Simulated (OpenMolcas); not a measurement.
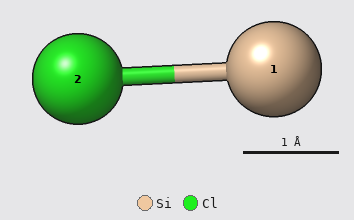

*The structure as given in the input (ball-and-stick view, seen at an oblique angle; atoms are numbered from 1 in the order of the input).*

Bond lengths as drawn: Cl–Si 2.07 Å.

# SiCl: single-point calculation

SiCl, multiplicity 2, SMILES [Si]Cl, set up with CASPT2/ANO-XS-VDZ, DKH2 (OpenMolcas 26.06).

The geometry comes from this level: PBE0-D4/def2-TZVP.

**The input**
```
* ClSi CASPT2
>>> EXPORT MOLCAS_PRINT=2

&gateway
 xbas
 Si.ANO-XS-VDZ
 Cl.ANO-XS-VDZ
 End of Basis
 zmat
 Si1
 Cl2 1 2.067112
 End of ZMAT
 finite

&seward
 relativistic = R02E00

&rasscf
 fileorb = $CurrDir/step2.RasOrb
 spin = 2
 nactel = 11 0 0
 inactive = 10
 ras2 = 8
 orblisting = Nothing
 orbappear = Compact

&caspt2
 frozen = 31
```

Command:
```bash
export MOLCAS_MEM=1860
pymolcas step14.input > step14.log
```

**What the program printed**
```
--- Start Module: gateway ---

                                              &GATEWAY

                       available to each process: 1.9 GB of memory, 1 thread

++    Symmetry information:
      ---------------------

                    Character Table for C1

                             E
                    a        1  x, y, xy, Rz, z, xz, Ry, yz, Rx, I
--

++    Basis set information:
      ----------------------

      Basis set label: SI.ANO-XS...4S3P.

      Electronic valence basis set:
      ------------------
      Associated Effective Charge  14.000000 au
      Associated Actual Charge     14.000000 au
      Nuclear Model: Finite nucleus - Gaussian distribution
        Gaussian exponent, Xi/bohr**(-2):  4.34677E+08

      Shell  nPrim  nBasis  Cartesian Spherical Contaminant
         s      11       4        X
         p       7       3        X

      Basis set label: CL.ANO-XS...4S3P.

      Electronic valence basis set:
      ------------------
      Associated Effective Charge  17.000000 au
      Associated Actual Charge     17.000000 au
      Nuclear Model: Finite nucleus - Gaussian distribution
        Gaussian exponent, Xi/bohr**(-2):  3.84638E+08

      Shell  nPrim  nBasis  Cartesian Spherical Contaminant
         s      11       4        X
         p       7       3        X
--

++    Molecular structure info:
      -------------------------

                    ************************************************
                    **** Cartesian Coordinates / bohr, angstrom ****
                    ************************************************

     Center  Label                x              y              z                     x              y              z
        1      SI1              0.000000       0.000000       0.000000              0.000000       0.000000       0.000000
        2      CL2              0.000000       0.000000       3.906276              0.000000       0.000000       2.067112
--

            Nuclear Potential Energy             60.92760146 au

--- Stop Module: gateway /rc=_RC_ALL_IS_WELL_ ---

--- Start Module: seward ---

                                              &SEWARD

                       available to each process: 1.9 GB of memory, 1 thread

               SEWARD will generate:
                  Multipole Moment integrals up to order  2
                  Kinetic Energy integrals
                  Nuclear Attraction integrals (finite nuclei - Gaussian type)
                  One-Electron Hamiltonian integrals
                  Velocity integrals
                  Relativistic Douglas-Kroll-Hess integrals:
                    - Parametrization         : EXP
                    - DKH order of Hamiltonian: 2
                    - DKH order of Properties : 0
                         - multipole moment operators
                         - electric potential operators
                         - contact operators
                  Orbital angular momentum around (  0.0000   0.0000   2.1701 )
                  Velocity quadrupole around (  0.0000   0.0000   2.1701 )
                  Two-Electron Repulsion integrals

                   Integrals are discarded if absolute value <: 1.00E-14
                   Integral cutoff threshold is set to       <: 1.00E-16

            Nuclear Potential Energy             60.92760146 au

      Basis set specifications :
      Symmetry species         a
      Basis functions           26

--- Stop Module: seward /rc=_RC_ALL_IS_WELL_ ---
--- Module seward spent 1 second ---

--- Start Module: rasscf ---

                                              &RASSCF

                       available to each process: 1.9 GB of memory, 1 thread

      Header of the ONEINT file:
      --------------------------

      OrdInt status: non-squared

      Cartesian coordinates in angstrom:
      -----------------------------------------------------
      No.  Label        X            Y            Z
      -----------------------------------------------------
       1   SI1        0.00000000   0.00000000   0.00000000
       2   CL2        0.00000000   0.00000000   2.06711200
      -----------------------------------------------------
      Nuclear repulsion energy =   60.92760146

++    Wave function specifications:
      -----------------------------

      Number of closed shell electrons          20
      Number of electrons in active shells      11
      Max number of holes in RAS1 space          0
      Max nr of electrons in RAS3 space          0
      Number of inactive orbitals               10
      Number of active orbitals                  8
      Number of secondary orbitals               8
      Spin quantum number                      0.5
      State symmetry                             1
--

++    Orbital specifications:
      -----------------------

      Symmetry species                           1
                                                 a
      Frozen orbitals                            0
      Inactive orbitals                         10
      Active orbitals                            8
      RAS1 orbitals                              0
      RAS2 orbitals                              8
      RAS3 orbitals                              0
      Secondary orbitals                         8
      Deleted orbitals                           0
      Number of basis functions                 26
--

++    CI expansion specifications:
      ----------------------------

      Number of CSFs                          1008
      Number of determinants                  1568
      Number of root(s) required                 1
      Root chosen for geometry opt.              1
      CI root used                               1

      highest root included in the CI            1
      max. size of the explicit Hamiltonian    200
--

++    Optimization specifications:
      ----------------------------

      RASSCF algorithm: Conventional
      Maximum number of macro iterations       200
      Maximum number of SX iterations          100
      Threshold for RASSCF energy            1.000E-08
      Threshold for max MO rotation          1.000E-01
      Threshold for max BLB element          1.000E-04
      Level shift parameter                  5.000E-01
      Make Quasi-Newton update
--

      The MO-coefficients are taken from the file:
      step2.RasOrb
      Title: RASSCF average (pseudo-natural) orbitals

      Total molecular charge    0.00

      ************************************************************************************************************************
      *                                            Wave function control section                                             *
      ************************************************************************************************************************

                                         RASSCF iterations: Energy and convergence statistics
                                         ----------------------------------------------------

          iter iter root      energy       change     param      element    value   shift minimum  type update hh:mm:ss
 Nr of preliminary CI iterations:   4
        1   1    5    1  -750.38564099    0.00E+00  -3.80E-04   15  20 1 -1.72E-04*  0.03   0.00    SX    NO    0:00:00
        2   1    4    1  -750.38564109   -9.96E-08*  1.15E-04   15  20 1 -2.86E-05   0.03   0.00    SX    NO    0:00:00
        3   1    4    1  -750.38564109   -3.93E-09  -3.96E-05   15  20 1 -6.33E-06   0.03   0.00    SX    NO    0:00:00
        4   6    5    1  -750.38564668   -5.59E-06*  2.87E-04   15  20 1  1.44E-04*  0.03   0.00    SX    NO    0:00:00
        5   3    4    1  -750.38564676   -7.83E-08* -1.79E-04   15  20 1  4.43E-05   0.03   1.29    QN   YES    0:00:00
        6   3    4    1  -750.38564677   -7.04E-09   5.70E-05   12  19 1  6.66E-06   0.03   1.09    QN   YES    0:00:00
      Convergence after  6 iterations
        7   1    4    1  -750.38564677   -3.78E-10   5.70E-05   15  20 1 -2.41E-06   0.03   1.09    QN   YES    0:00:00

      ************************************************************************************************************************
                                                      Wave function printout:
                       occupation of active orbitals, and spin coupling of open shells (u,d: Spin up or down)
      ************************************************************************************************************************

      Note: transformation to natural orbitals
      has been made, which may change the order of the CSFs.

      printout of CI-coefficients larger than  0.05 for root  1
      energy=    -750.385647
      conf/sym  11111111     Coeff  Weight
             3  222220u0  -0.97975 0.95991
             5  222202u0   0.10852 0.01178
            20  222200u2  -0.06409 0.00411
            93  2u22d2u0  -0.05315 0.00282
           315  202220u2  -0.05558 0.00309

      Natural orbitals and occupation numbers for root  1
      sym 1:   1.999591   1.981652   1.984485   1.995174   1.958647   0.046076   1.004604   0.029771

      ************************************************************************************************************************
      *                                                    Final results                                                     *
      ************************************************************************************************************************

++    Final optimization conditions:
      ------------------------------

      Average CI energy                            -750.38564677
      RASSCF energy for state  1                   -750.38564677
      Super-CI energy                                -0.00000000
      RASSCF energy change                            0.00000000
      Max change in MO coefficients              -8.840E-05
      Max non-diagonal density matrix element     5.702E-05
      Maximum BLB matrix element                 -2.412E-06
      (orbital pair  15,  20 in symmetry   1)
      Norm of electronic gradient            6.145E-06
--

      Final state energy(ies):
      ------------------------

::    RASSCF root number  1 Total energy:   -750.38564677
      Von Neumann Entropy (Root   1) =  0.77226

      Mulliken population analysis for root number:  1
      -----------------------------------------------

++    Molecular charges:
      ------------------

      Mulliken charges per centre
      ---------------------------

                SI1     CL2
      Total   13.6296 17.3704

      N-E      0.3704 -0.3704

      Total electronic charge=   31.000000

      Total            charge=   -0.000000
--

      Expectation values of various properties for root number:  1
      -----------------------------------------------------------

++    Molecular properties:
      ---------------------

      Charge (e):
                      =   -0.0000
      Dipole Moment (debye):
      Origin of the operator (angstrom)=    0.0000    0.0000    1.1484
                   X=  1.1190E-12               Y= -8.6750E-14               Z= -1.5954E+00           Total=  1.5954E+00
      Quadrupole Moment (debye*angstrom):
      Origin of the operator (angstrom)=    0.0000    0.0000    1.1484
                  XX= -2.4772E+01              XY=  1.8615E+00              XZ= -1.8669E-12              YY= -2.6566E+01
                  YZ=  3.6349E-13              ZZ= -2.7992E+01
      In traceless form (debye*angstrom)
                  XX=  2.5072E+00              XY=  2.7922E+00              XZ= -2.8004E-12              YY= -1.8338E-01
                  YZ=  5.4524E-13              ZZ= -2.3238E+00
--

      Mulliken spin population analysis for root number:  1
      ---------------------------------------------------

++    Molecular charges:
      ------------------

      Mulliken spin population per centre
      ---------------------------

                SI1     CL2
      Total    0.9687  0.0313

      Total electronic spin=    1.000000
--

      LoProp population analysis for root number:  1
      -----------------------------------------------

++    LoProp analysis:
      ----------------

++    Static properties:
      ------------------

      LoProp Charges per center

                   SI1      CL2
      Nuclear     14.0000  17.0000
      Electronic -13.7908 -17.2092

      Total        0.2092  -0.2092
--

      Natural Bond Order analysis for root number:  1

++    Natural Bond Order analysis
      ---------------------------
      Based on LoProp computed density
      -------------------------------------------------------------------------------------
      Atom A       Atom B       Bond Order
      -------------------------------------------------------------------------------------
      NBO located      0.997 non-bonded electrons on atom SI1
      NBO located      0.998 non-bonded electrons on atom SI1
      NBO located      1.000 non-bonded electrons on atom SI1
      NBO located      1.000 non-bonded electrons on atom SI1
      NBO located      1.000 non-bonded electrons on atom SI1
      NBO located      0.903 non-bonded electrons on atom CL2
      NBO located      1.007 non-bonded electrons on atom CL2
      NBO located      1.009 non-bonded electrons on atom CL2
      NBO located      1.000 non-bonded electrons on atom CL2
      NBO located      1.000 non-bonded electrons on atom CL2
      NBO located      1.000 non-bonded electrons on atom CL2
      NBO located      1.000 non-bonded electrons on atom CL2
      NBO located      1.000 non-bonded electrons on atom CL2
      The remaining    2.614 electrons are to be considered as diffuse
--

--

      Average orbitals are written to the RASORB file
      Natural orbitals for root   1 are written to the RASORB.1 file
      Spin density orbitals for root   1 are written to the SPDORB.1 file

--- Stop Module: rasscf /rc=_RC_ALL_IS_WELL_ ---
--- Module rasscf spent 1 second ---

--- Start Module: caspt2 ---

                                              &CASPT2

                       available to each process: 1.9 GB of memory, 1 thread

 ###############################################################################
 ###    WARNING: User changed nr of frozen orbitals.                         ###
 ###############################################################################
 ###    ERROR: Too many frozen orbitals!                                     ###
 ###############################################################################
--- Stop Module: caspt2 /rc=_RC_INPUT_ERROR_ ---

.####################.
.# User input error #.
.####################.

    Timing: Wall=2.77 User=2.08 System=0.61
```

**What the run reported**

```csv
quantity,value
outcome,refused by the program
basis functions,26
hardware,"1 thread of AMD EPYC (Zen 3), 128 GiB of memory available, shared host"
```

**What went wrong**

Some settings of this run were drawn to be unusual or wrong (frozen set to 31 (from default)). The program refused the input.

Timing: the OpenMolcas run behind this (2 atoms in its input) lasted 3.3 s of wall time on one thread of AMD EPYC 7R43 (Zen 3). The machine was shared with other jobs.
